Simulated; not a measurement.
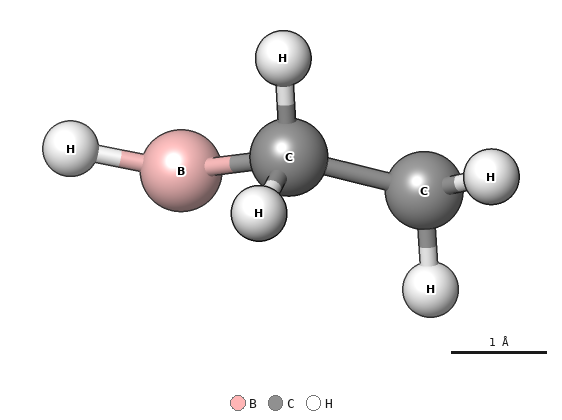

The input geometry (ball-and-stick view, seen at a tilt). Bond lengths as drawn: B–C 1.54 Å, B–H 1.20 Å, C–C 1.52 Å and C–H 1.09 to 1.10 Å.

**C2H5B: geometry relaxation (part 1 of 2)**

C2H5B, computed with B3LYP/def2-SVP, RKS.

Figures and captions count atoms from 1; the log counts them from 0 in places.

What the program printed
```
The last accepted step is kept in runs//last_step.txt (removed where the run ends without a failure and the disk answers)
Functional definition: B3LYP
  name "B3LYP"
  parameter a0 = 0.2
  parameter ax = 0.72
  parameter ac = 0.81
  exchange = (1 - a0 - ax)*slater_x + ax*b88_x + a0*exact_x
  correlation = (1 - ac)*vwn_rpa_c + ac*lyp_c
768 factors; integrals over basis functions are off by at most 4.2e-4 eV
mean field evaluation 1: about -2811.0352 eV, gradient 6.2e1 eV
mean field evaluation 2: about -2710.1817 eV, gradient 1.5e2 eV
mean field evaluation 4: about -2809.7995 eV, gradient 5.3e1 eV
mean field evaluation 8: about -2822.8466 eV, gradient 1.5e1 eV
mean field -2823.81500587 eV, -103.7732874153 hartree, gradient 4.9e-5 eV, S^2 0.000000; 0 other end points of the search recorded, 0 dependent functions left out
the calculation of the forces begins
reference -2823.81521364 eV, -103.7732950507 hartree; 11, 11 occupied and 56, 56 virtual orbitals, 768 factors
relax step   1: F+E_penalty+E_count = -2823.81500587 eV  Δ(F+E_penalty+E_count) = +0.000e0 eV  max|allowed force component| = 2.657e0 eV/Å  Δτ_max = 0.0000 Å  (42 SCF iters, accepted)
these checks for a lower state are left out or cut short: starts, cluster_reference, orbital_swaps, neighbouring_geometries, increment
768 factors; integrals over basis functions are off by at most 4.7e-4 eV
mean field evaluation 16: about -2823.8598 eV, gradient 9.5e0 eV
mean field -2824.31625220 eV, -103.7917078782 hartree, gradient 2.0e-5 eV, S^2 0.000000; 0 other end points of the search recorded, 0 dependent functions left out
[... from here on the field's lines of each further geometry are left out, up to the last ...]
relax step   2: F+E_penalty+E_count = -2824.31625220 eV  Δ(F+E_penalty+E_count) = -5.012e-1 eV  max|allowed force component| = 1.445e0 eV/Å  Δτ_max = 0.1967 Å  (37 SCF iters, accepted)
relax step   3: F+E_penalty+E_count = -2824.48137601 eV  Δ(F+E_penalty+E_count) = -1.651e-1 eV  max|allowed force component| = 1.599e0 eV/Å  Δτ_max = 0.1771 Å  (35 SCF iters, accepted)
relax step   4: F+E_penalty+E_count = -2824.65895308 eV  Δ(F+E_penalty+E_count) = -1.776e-1 eV  max|allowed force component| = 1.533e0 eV/Å  Δτ_max = 0.1091 Å  (30 SCF iters, accepted)
relax step   5: F+E_penalty+E_count = -2824.77884486 eV  Δ(F+E_penalty+E_count) = -1.199e-1 eV  max|allowed force component| = 2.160e0 eV/Å  Δτ_max = 0.1741 Å  (30 SCF iters, accepted)
relax step   6: F+E_penalty+E_count = -2824.93898459 eV  Δ(F+E_penalty+E_count) = -1.601e-1 eV  max|allowed force component| = 6.875e-1 eV/Å  Δτ_max = 0.1446 Å  (30 SCF iters, accepted)
relax step   7: F+E_penalty+E_count = -2824.97777542 eV  Δ(F+E_penalty+E_count) = -3.879e-2 eV  max|allowed force component| = 5.371e-1 eV/Å  Δτ_max = 0.0843 Å  (25 SCF iters, accepted)
relax step   8: F+E_penalty+E_count = -2825.01873724 eV  Δ(F+E_penalty+E_count) = -4.096e-2 eV  max|allowed force component| = 7.457e-1 eV/Å  Δτ_max = 0.0838 Å  (30 SCF iters, accepted)
relax step   9: F+E_penalty+E_count = -2825.22978136 eV  Δ(F+E_penalty+E_count) = -2.110e-1 eV  max|allowed force component| = 1.950e0 eV/Å  Δτ_max = 0.1952 Å  (31 SCF iters, accepted)
relax step  10: F+E_penalty+E_count = -2825.63494508 eV  Δ(F+E_penalty+E_count) = -4.052e-1 eV  max|allowed force component| = 2.341e0 eV/Å  Δτ_max = 0.1923 Å  (31 SCF iters, accepted)
relax step  11: F+E_penalty+E_count = -2826.49018978 eV  Δ(F+E_penalty+E_count) = -8.552e-1 eV  max|allowed force component| = 2.271e0 eV/Å  Δτ_max = 0.1905 Å  (27 SCF iters, accepted)
relax step  12: F+E_penalty+E_count = -2827.26496936 eV  Δ(F+E_penalty+E_count) = -7.748e-1 eV  max|allowed force component| = 1.430e0 eV/Å  Δτ_max = 0.1906 Å  (27 SCF iters, accepted)
relax step  13: F+E_penalty+E_count = -2827.69015893 eV  Δ(F+E_penalty+E_count) = -4.252e-1 eV  max|allowed force component| = 2.357e0 eV/Å  Δτ_max = 0.1962 Å  (28 SCF iters, accepted)
relax step  14: F+E_penalty+E_count = -2828.08996508 eV  Δ(F+E_penalty+E_count) = -3.998e-1 eV  max|allowed force component| = 9.510e-1 eV/Å  Δτ_max = 0.2000 Å  (28 SCF iters, accepted)
relax step  15: F+E_penalty+E_count = -2828.30681403 eV  Δ(F+E_penalty+E_count) = -2.168e-1 eV  max|allowed force component| = 6.263e-1 eV/Å  Δτ_max = 0.1996 Å  (26 SCF iters, accepted)
relax step  16: F+E_penalty+E_count = -2828.33542000 eV  Δ(F+E_penalty+E_count) = -2.861e-2 eV  max|allowed force component| = 4.249e-1 eV/Å  Δτ_max = 0.1992 Å  (26 SCF iters, accepted)
relax step  17: F+E_penalty+E_count = -2828.40592125 eV  Δ(F+E_penalty+E_count) = -7.050e-2 eV  max|allowed force component| = 4.228e-1 eV/Å  Δτ_max = 0.2000 Å  (27 SCF iters, accepted)
relax step  18: F+E_penalty+E_count = -2828.45962858 eV  Δ(F+E_penalty+E_count) = -5.371e-2 eV  max|allowed force component| = 7.736e-1 eV/Å  Δτ_max = 0.2000 Å  (27 SCF iters, accepted)
relax step  19: F+E_penalty+E_count = -2828.52836771 eV  Δ(F+E_penalty+E_count) = -6.874e-2 eV  max|allowed force component| = 7.167e-1 eV/Å  Δτ_max = 0.1948 Å  (27 SCF iters, accepted)
relax step  20: F+E_penalty+E_count = -2828.60478639 eV  Δ(F+E_penalty+E_count) = -7.642e-2 eV  max|allowed force component| = 4.781e-1 eV/Å  Δτ_max = 0.2000 Å  (27 SCF iters, accepted)
relax step  21: F+E_penalty+E_count = -2828.66144972 eV  Δ(F+E_penalty+E_count) = -5.666e-2 eV  max|allowed force component| = 2.039e-1 eV/Å  Δτ_max = 0.2000 Å  (27 SCF iters, accepted)
relax step  22: F+E_penalty+E_count = -2828.67268780 eV  Δ(F+E_penalty+E_count) = -1.124e-2 eV  max|allowed force component| = 1.768e-1 eV/Å  Δτ_max = 0.1956 Å  (27 SCF iters, accepted)
relax step  23: F+E_penalty+E_count = -2828.67092771 eV  Δ(F+E_penalty+E_count) = +1.760e-3 eV  max|allowed force component| = 3.036e-1 eV/Å  Δτ_max = 0.0621 Å  (24 SCF iters, rejected (line search))
relax step  24: F+E_penalty+E_count = -2828.67819040 eV  Δ(F+E_penalty+E_count) = -5.503e-3 eV  max|allowed force component| = 8.033e-2 eV/Å  Δτ_max = 0.0310 Å  (24 SCF iters, accepted)
relax step  25: F+E_penalty+E_count = -2828.68007713 eV  Δ(F+E_penalty+E_count) = -1.887e-3 eV  max|allowed force component| = 1.181e-2 eV/Å  Δτ_max = 0.0271 Å  (23 SCF iters, accepted)
the calculation of the forces begins
reference -2828.68036995 eV, -103.9520862472 hartree; 11, 11 occupied and 56, 56 virtual orbitals, 768 factors
relax step  26: F+E_penalty+E_count = -2828.68015907 eV  Δ(F+E_penalty+E_count) = -8.194e-5 eV  max|allowed force component| = 4.256e-3 eV/Å  Δτ_max = 0.0067 Å  (22 SCF iters, accepted)
768 factors; integrals over basis functions are off by at most 8.3e-4 eV
mean field evaluation 192: about -2828.6802 eV, gradient 2.4e-3 eV
```

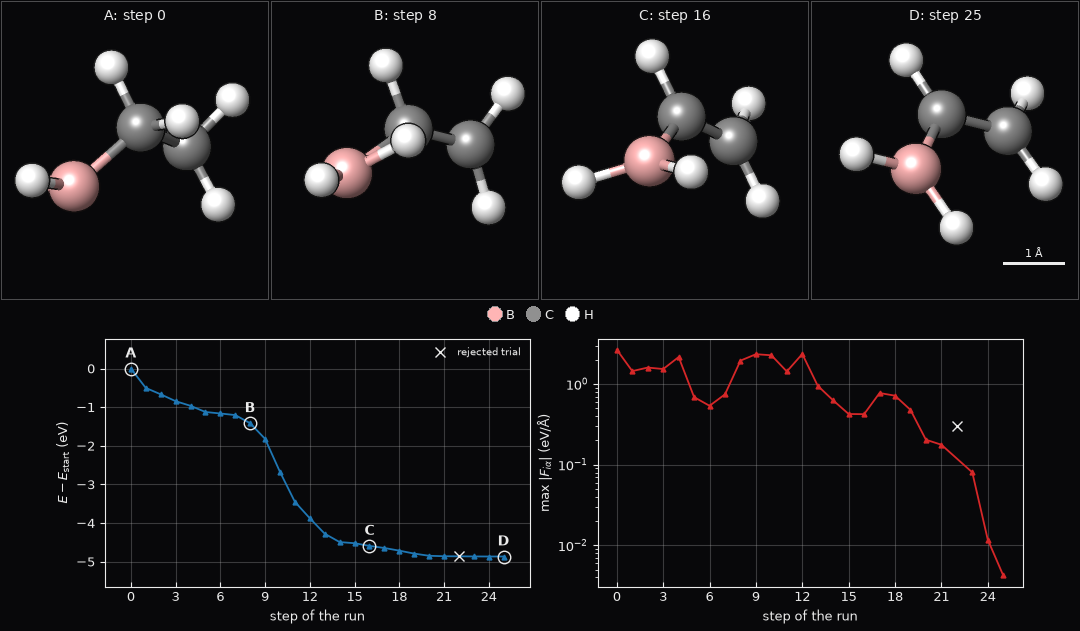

Frames of the relaxation (ball-and-stick view, seen at a tilt) above the curves, on which the letters mark them (the first geometry is step 0 here and step 1 in the log).

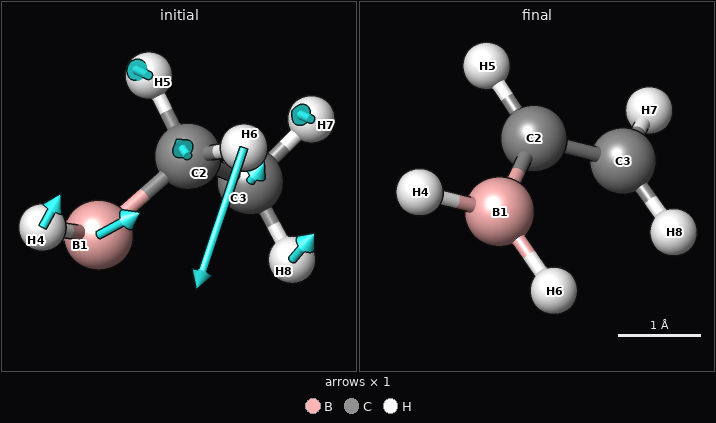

Before (left) and after (right) the relaxation, at one scale (ball-and-stick view, seen at a tilt). The teal arrows give the displacements, at true length. H6 moves most after the best rigid fit: 1.87 Å. Largest moves by element: H 1.87 Å, B 0.71 Å, C 0.42 Å. Distances before and after: C2–H6 1.103 → 2.380 Å, B1–H6 2.121 → 1.209 Å, C2–C3 1.524 → 1.350 Å, B1–H4 1.197 → 1.208 Å. New bonds form: B1–H6 (2.12 → 1.21 Å). Bonds break: C2–H6 (1.10 → 2.38 Å). Among the angles that change: B1–C2–H5 105.7° → 121.2°, C2–C3–H7 111.8° → 122.9°, C2–C3–H8 110.9° → 120.9°. Over 25 geometry steps the energy falls by 4.865 eV. The largest force component goes from 2.7 to 0.0043 eV/Å. The line search rejected the trial step at point 22 (counted from 0) and went back. (Atoms are counted from 1 in the order of the input.)

```
mean field -2828.68015907 eV, -103.9520784975 hartree, gradient 1.4e-5 eV, S^2 0.000000; 1 other end points of the search recorded, 0 dependent functions left out
the calculation of the forces begins
reference -2828.68036995 eV, -103.9520862472 hartree; 11, 11 occupied and 56, 56 virtual orbitals, 768 factors
Total energy: -2828.68036995 eV, -103.9520862472 hartree
Atom 0 at    -0.833570     1.056524    -0.586650 Å, force    -0.001361     0.004256     0.000427 eV/Å
Atom 1 at     0.158258    -0.117406    -0.450803 Å, force     0.002924    -0.002451    -0.001038 eV/Å
Atom 2 at     0.704706    -0.442571     0.739766 Å, force    -0.000041    -0.001535     0.000189 eV/Å
Atom 3 at    -1.329690     1.349711    -1.647937 Å, force     0.000864    -0.000416     0.000603 eV/Å
Atom 4 at     0.445921    -0.722010    -1.321007 Å, force    -0.002442     0.000435     0.000304 eV/Å
Atom 5 at    -1.122701     1.700735     0.395105 Å, force    -0.000569    -0.001512    -0.001335 eV/Å
Atom 6 at     1.410398    -1.272914     0.864615 Å, force     0.000253     0.002031     0.001077 eV/Å
Atom 7 at     0.457778     0.122830     1.645710 Å, force     0.000373    -0.000807    -0.000226 eV/Å
Dipole moment:     0.183831    -0.190917     0.118371 e Å
```

Trajectory as extended XYZ (Å, eV, eV/Å), 26 frames, from step=1 to step=26
```
8
Properties=species:S:1:pos:R:3:forces:R:3 step=1 energy=-2823.81501
B    -1.4153    0.5173   -0.6236    0.5308   1.1603  -0.6938
C     0.0775    0.3469   -0.3006   -0.9219  -2.6566   0.1229
C     0.5047   -0.7315    0.6886    1.1609   1.6297   0.1678
H    -1.9156    1.3072   -1.3703   -0.4029   0.3269   0.0928
H     0.5807    0.2110   -1.2732    0.1392  -0.0918  -0.3554
H     0.4286    1.3412    0.0245   -0.4921   0.4214   0.3263
H     1.5883   -0.7462    0.8288    0.4523  -0.3655  -0.0901
H     0.0422   -0.5710    1.6646   -0.4664  -0.4244   0.4295
8
Properties=species:S:1:pos:R:3:forces:R:3 step=2 energy=-2824.31625
B    -1.4315    0.5850   -0.7456    0.9172  -0.0315  -0.2444
C     0.0223    0.2311   -0.3329    0.1603  -1.4451   0.9478
C     0.6172   -0.6766    0.7630   -1.1166   1.3900  -0.3830
H    -1.9421    1.5018   -1.3611    0.1660  -0.0848   0.4511
H     0.5806    0.1200   -1.2895   -0.0295   0.0126  -0.0645
H     0.2805    1.2705   -0.0077   -0.3404   0.2381   0.0541
H     1.7099   -0.6848    0.8846   -0.1118  -0.0755  -0.2748
H     0.0542   -0.6721    1.7281    0.3549  -0.0039  -0.4864
8
Properties=species:S:1:pos:R:3:forces:R:3 step=3 energy=-2824.48138
B    -1.3975    0.5028   -0.8905    0.0861   0.9370  -0.2046
C     0.0178    0.1656   -0.3664    0.9474  -1.1342   1.5994
C     0.6107   -0.6333    0.7951   -0.8714   1.4538  -1.1217
H    -1.9225    1.6024   -1.2167    0.5363  -0.9897   0.3603
H     0.6641    0.1112   -1.2818   -0.2432   0.0213   0.2165
H     0.1332    1.2399   -0.0105   -0.3506  -0.1523  -0.1205
H     1.7101   -0.7302    0.8385   -0.4319  -0.1041  -0.1505
H     0.0751   -0.5834    1.7711    0.3272  -0.0318  -0.5788
8
Properties=species:S:1:pos:R:3:forces:R:3 step=4 energy=-2824.65895
B    -1.3720    0.4772   -0.9385   -0.2129   0.8889  -0.1543
C     0.0170    0.1502   -0.3534    1.1394  -0.8491   1.5331
C     0.6045   -0.5741    0.8010   -0.1167   0.8916  -1.1162
H    -1.8767    1.5937   -1.1829    0.3891  -0.7750   0.1851
H     0.6928    0.1293   -1.2475   -0.2851   0.0557   0.1829
H     0.0311    1.2367    0.0065   -0.3424  -0.1729  -0.2831
H     1.6906   -0.8126    0.7697   -0.7577   0.0161   0.0305
H     0.1037   -0.5255    1.7838    0.1864  -0.0553  -0.3782
8
Properties=species:S:1:pos:R:3:forces:R:3 step=5 energy=-2824.77884
B    -1.3277    0.4524   -0.9617   -0.2635   0.5356   0.0665
C     0.0354    0.1306   -0.3028    0.2466   0.6431  -0.4136
C     0.6207   -0.4465    0.7996    2.1596  -1.5644   0.6256
H    -1.7843    1.5647   -1.1476    0.0068  -0.1186  -0.0678
H     0.7071    0.1483   -1.1938   -0.2068   0.1008  -0.0168
H    -0.1415    1.2525   -0.0104   -0.3992  -0.3046  -0.5773
H     1.6505   -0.9410    0.6820   -1.5458   0.7389   0.3766
H     0.1309   -0.4861    1.7734    0.0022  -0.0309   0.0069
8
Properties=species:S:1:pos:R:3:forces:R:3 step=6 energy=-2824.93898
B    -1.3200    0.4947   -0.9148    0.0997   0.2003   0.0301
C     0.0698    0.1241   -0.3006    0.3026  -0.6875   0.5856
C     0.6691   -0.4715    0.8179   -0.1996   0.1050  -0.6259
H    -1.7739    1.5936   -1.1719    0.0439  -0.1695   0.0526
H     0.7036    0.1783   -1.2146   -0.1012   0.0415   0.0231
H    -0.2599    1.2292   -0.0900   -0.0683   0.4280  -0.1550
H     1.6336   -0.9696    0.7313    0.0723   0.1118  -0.0286
H     0.1688   -0.5038    1.7815   -0.1495  -0.0295   0.1180
8
Properties=species:S:1:pos:R:3:forces:R:3 step=7 energy=-2824.97777
B    -1.3134    0.5174   -0.8958    0.4020  -0.0014   0.2551
C     0.0712    0.1058   -0.2902   -0.1629  -0.5371  -0.0708
C     0.6577   -0.4927    0.8115   -0.0104   0.0532  -0.0852
H    -1.7578    1.6084   -1.1488   -0.0744   0.0007  -0.0441
H     0.6816    0.1384   -1.2193    0.0283   0.0632  -0.0075
H    -0.2590    1.2404   -0.1397   -0.1359   0.4454  -0.0671
H     1.6680   -0.8954    0.7514    0.0102   0.0078  -0.0266
H     0.1426   -0.5475    1.7698   -0.0569  -0.0318   0.0463
8
Properties=species:S:1:pos:R:3:forces:R:3 step=8 energy=-2825.01874
B    -1.2975    0.5504   -0.8494    0.6573   0.1866   0.3527
C     0.0787    0.0765   -0.2764   -0.6690  -0.4308  -0.7457
C     0.6589   -0.5057    0.8134    0.2192  -0.1333   0.4269
H    -1.7608    1.6276   -1.1448   -0.0896  -0.2602  -0.0532
H     0.6702    0.1073   -1.2187    0.1009   0.0456   0.0040
H    -0.2773    1.2662   -0.2173   -0.1440   0.5880   0.0786
H     1.6989   -0.8428    0.7712   -0.1563   0.0017   0.0043
H     0.1201   -0.6046    1.7607    0.0814   0.0023  -0.0676
```

Run time: the run behind this (8 atoms in its input) needed 39 s on one thread of Arm Neoverse V2. Command: `dft run molecule.yaml --threads 1 --pin off --max-ram 3480MiB --events-out events.jsonl --progress --plain --runs-dir runs`. The host was shared with other jobs. The program was a development build.
